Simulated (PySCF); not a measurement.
# Two runs on C$_{7}$H$_{10}$F$_{6}$

System: C$_{7}$H$_{10}$F$_{6}$, SMILES CCC(F)(F)C(F)(F)CC(C)(F)F.
Method of run A: GIAO HCTH407/cc-pVDZ NMR shielding, non-relativistic, gas phase (PySCF 2.14.0).

The geometry comes from this level: GFN2-xTB. Text and figures count atoms from 1; the logs count them from 0 in places.

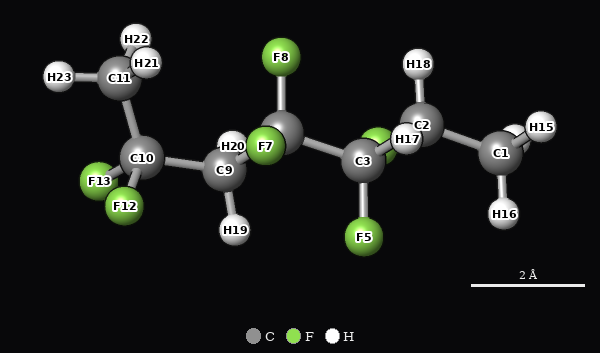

Figure 1. The structure as given in the input (ball-and-stick view, seen at a tilt; atoms are numbered from 1 in the order of the input). Bond lengths as drawn: C–C 1.51 to 1.56 Å, C–F 1.36 to 1.37 Å and C–H 1.09 Å.

Input file, run A:
```
{"job": {"xc": "HCTH407", "basis": "cc-pVDZ", "scf": {"conv": 1e-07}, "kind": "nmr", "pop": false}, "charge": 0, "multiplicity": 1}
C      3.684633     0.097513     0.179515
C      2.237756     0.360072     0.582734
C      1.268872    -0.206316    -0.443749
F      1.488240     0.324729    -1.678761
F      1.442791    -1.545384    -0.600265
C     -0.225240     0.045771    -0.090571
F     -0.465514    -0.459688     1.144535
F     -0.393161     1.392688     0.042222
C     -1.172454    -0.520703    -1.137909
C     -2.646635    -0.566283    -0.711089
C     -3.204092     0.685712    -0.065945
F     -2.844604    -1.637209     0.107669
F     -3.370573    -0.862387    -1.834914
H      3.900173     0.560295    -0.780400
H      4.353295     0.513456     0.927166
H      3.867953    -0.971145     0.100556
H      2.012594    -0.110785     1.541183
H      2.047877     1.431878     0.660574
H     -0.862141    -1.541512    -1.376210
H     -1.089118     0.093982    -2.036480
H     -2.751805     0.828690     0.910957
H     -3.005445     1.549018    -0.694011
H     -4.278154     0.564592     0.055478
```

The first line tells a small driver script what to run in PySCF; the rest is the geometry in Å.

Command:
```bash
OMP_NUM_THREADS=1 python <driver script> task.json out
```

Hardware: 1 CPU thread, shared host.

Output (run A):
```
final grid: 201800 points
cycle   1  E = -871.3771526221  dE =  1.584e+00  |g| = 1.389e+00  |ddm| = 8.825e+00
cycle   2  E = -870.5611843527  dE =  8.160e-01  |g| = 2.616e+00  |ddm| = 5.066e+00
cycle   3  E = -871.7005645617  dE = -1.139e+00  |g| = 2.393e-01  |ddm| = 3.315e+00
cycle   4  E = -871.7135553806  dE = -1.299e-02  |g| = 8.250e-02  |ddm| = 5.354e-01
cycle   5  E = -871.7150355139  dE = -1.480e-03  |g| = 2.047e-02  |ddm| = 1.407e-01
cycle   6  E = -871.7151216722  dE = -8.616e-05  |g| = 6.351e-03  |ddm| = 3.769e-02
cycle   7  E = -871.7151281300  dE = -6.458e-06  |g| = 1.979e-03  |ddm| = 9.389e-03
cycle   8  E = -871.7151287919  dE = -6.618e-07  |g| = 3.500e-04  |ddm| = 2.816e-03
cycle   9  E = -871.7151288152  dE = -2.330e-08  |g| = 1.076e-04  |ddm| = 6.405e-04
converged SCF energy = -871.7151288152

GIAO shielding tensors (ppm)
atom      isotropic    diamagn.    paramagn.     s11        s22        s33       span
  0 C      186.634     241.231     -54.597    180.022    183.765    196.115     16.093
  1 C      166.653     249.592     -82.939    156.816    164.425    178.718     21.902
  2 C       68.528     253.527    -185.000     54.652     71.282     79.649     24.997
  3 F      320.293     475.933    -155.639    222.837    346.464    391.579    168.743
  4 F      319.701     476.040    -156.338    224.192    345.407    389.506    165.314
  5 C       70.132     252.867    -182.734     58.435     70.354     81.608     23.172
  6 F      316.751     478.824    -162.073    231.700    345.139    373.415    141.715
  7 F      304.976     479.120    -174.144    209.958    337.459    367.509    157.551
  8 C      152.483     253.314    -100.831    138.036    149.310    170.104     32.067
  9 C       68.196     250.231    -182.034     55.498     61.142     87.949     32.451
 10 C      170.134     248.070     -77.936    157.957    161.113    191.333     33.376
 11 F      284.470     474.891    -190.421    202.526    308.380    342.503    139.977
 12 F      281.592     466.679    -185.087    185.996    320.757    338.024    152.028
 13 H       30.528      28.219       2.310     25.599     29.680     36.306     10.707
 14 H       30.778      25.422       5.355     26.238     28.185     37.909     11.670
 15 H       30.516      28.410       2.106     25.525     29.664     36.360     10.835
 16 H       29.632      33.888      -4.256     24.169     31.080     33.646      9.477
 17 H       29.622      33.705      -4.082     24.073     31.112     33.683      9.610
 18 H       28.787      34.035      -5.248     24.182     30.543     31.637      7.455
 19 H       29.315      34.162      -4.847     24.953     30.879     32.113      7.160
 20 H       29.836      33.735      -3.900     25.456     31.023     33.028      7.572
 21 H       30.177      31.476      -1.298     26.396     29.537     34.599      8.203
 22 H       30.129      24.962       5.167     26.725     27.789     35.873      9.148
```

The input of run B differs as follows (lines with − go, lines with + come):
```diff
-"xc": "HCTH407"
-"basis": "cc-pVDZ"
-"scf": {"conv": 1e-07}
+"xc": "PBE0"
+"basis": "pcSseg-1"
-"pop": false
+"pop": true
```

Predict how the results change.

The total energies belong to different models, so their difference says nothing on which is more stable or more accurate. The HOMO goes from −7.56 to −9.38 eV. The LUMO goes from 0.77 to 1.51 eV. The dipole moment goes from 2.20 to 2.55 D. Of all shieldings, the largest change is that of F12, by −9.8 ppm. The functional changes from HCTH407 to PBE0. The SCF takes 13 iterations against 9. The basis functions go from 232 to 271.

Output (run B):
```
coarse grid: 20320 points
cycle   1  E = -870.5247047174  dE =  1.763e+00  |g| = 1.209e+00  |ddm| = 4.094e+00
cycle   2  E = -870.2479551686  dE =  2.767e-01  |g| = 1.835e+00  |ddm| = 1.759e+00
cycle   3  E = -870.7710779540  dE = -5.231e-01  |g| = 1.113e-01  |ddm| = 1.122e+00
cycle   4  E = -870.7731640193  dE = -2.086e-03  |g| = 5.249e-02  |ddm| = 1.055e-01
cycle   5  E = -870.7737451483  dE = -5.811e-04  |g| = 7.200e-03  |ddm| = 3.967e-02
cycle   6  E = -870.7737531499  dE = -8.002e-06  |g| = 3.123e-03  |ddm| = 6.635e-03
final grid: 201800 points
cycle   7  E = -870.8918711014  dE = -9.891e-05  |g| = 1.129e-02  |ddm| = 4.183e-02
cycle   8  E = -870.8918517952  dE =  1.931e-05  |g| = 1.600e-02  |ddm| = 1.850e-02
cycle   9  E = -870.8918965532  dE = -4.476e-05  |g| = 1.230e-03  |ddm| = 1.004e-02
cycle  10  E = -870.8918968207  dE = -2.675e-07  |g| = 3.800e-04  |ddm| = 1.126e-03
cycle  11  E = -870.8918968483  dE = -2.760e-08  |g| = 7.483e-05  |ddm| = 2.903e-04
cycle  12  E = -870.8918968494  dE = -1.141e-09  |g| = 2.029e-05  |ddm| = 7.969e-05
cycle  13  E = -870.8918968495  dE = -7.321e-11  |g| = 5.093e-06  |ddm| = 1.855e-05
converged SCF energy = -870.8918968495

GIAO shielding tensors (ppm)
atom      isotropic    diamagn.    paramagn.     s11        s22        s33       span
  0 C      180.514     243.166     -62.652    174.798    177.773    188.971     14.172
  1 C      160.335     249.690     -89.355    151.483    154.962    174.561     23.078
  2 C       60.669     248.491    -187.822     46.107     66.446     69.454     23.347
  3 F      315.814     477.174    -161.360    207.382    342.527    397.533    190.151
  4 F      314.470     477.049    -162.579    207.891    340.418    395.101    187.210
  5 C       62.456     244.962    -182.506     50.873     64.044     72.452     21.578
  6 F      311.153     478.564    -167.411    215.189    339.722    378.548    163.358
  7 F      299.499     479.158    -179.660    193.670    332.710    372.116    178.445
  8 C      143.988     251.680    -107.692    131.489    140.492    159.983     28.494
  9 C       59.407     245.514    -186.106     44.578     54.680     78.964     34.386
 10 C      160.682     251.104     -90.422    147.436    151.233    183.375     35.939
 11 F      274.621     475.315    -200.695    184.876    304.415    334.571    149.695
 12 F      274.446     469.781    -195.335    171.426    321.198    330.714    159.288
 13 H       30.341      27.429       2.912     24.922     29.443     36.657     11.735
 14 H       30.607      25.531       5.076     25.578     27.628     38.615     13.037
 15 H       30.324      27.530       2.794     24.843     29.428     36.700     11.858
 16 H       29.528      32.048      -2.520     23.681     30.760     34.143     10.462
 17 H       29.532      32.026      -2.495     23.622     30.820     34.153     10.532
 18 H       28.577      31.381      -2.805     23.524     30.647     31.559      8.035
 19 H       29.183      31.858      -2.675     24.429     30.574     32.547      8.117
 20 H       29.676      31.624      -1.949     25.140     30.588     33.299      8.158
 21 H       30.032      30.368      -0.336     26.083     29.117     34.896      8.813
 22 H       29.729      25.990       3.740     25.812     27.255     36.120     10.308
```

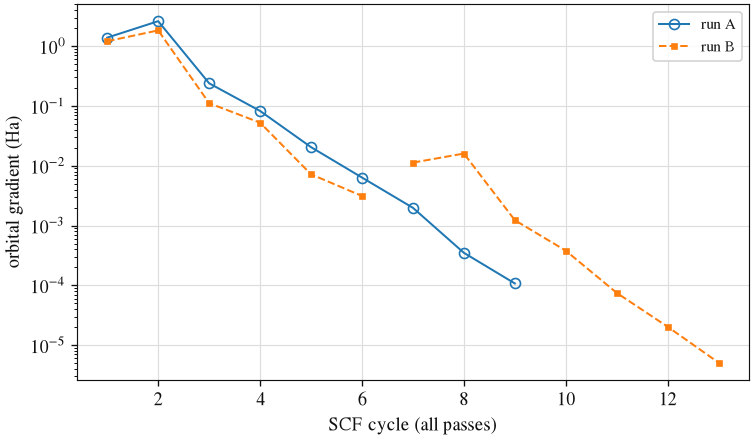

Figure 2. Convergence of the two runs: orbital gradient against the SCF cycle. A break in a curve parts two SCF passes (coarse and final grid). Run A takes 9 cycles in all, and run B takes 13.

The two runs side by side:

```csv
quantity,run A,run B
outcome,converged,converged
total energy (hartree),−871.715129,−870.891897
HOMO (eV),−7.56,−9.38
LUMO (eV),0.77,1.51
dipole moment (D),2.20,2.55
shielding of C3 (ppm),68.5,60.7
shielding of C6 (ppm),70.1,62.5
shielding of C9 (ppm),152.5,144.0
shielding of C10 (ppm),68.2,59.4
shielding of C11 (ppm),170.1,160.7
shielding of F12 (ppm),284.5,274.6
shielding of F13 (ppm),281.6,274.4
SCF iterations,9,13
basis functions,232,271
wall time (shared host),75 s,73 s
```

Hardware for the timed runs behind this: one thread of Arm Neoverse V1. The machines were shared with other jobs.
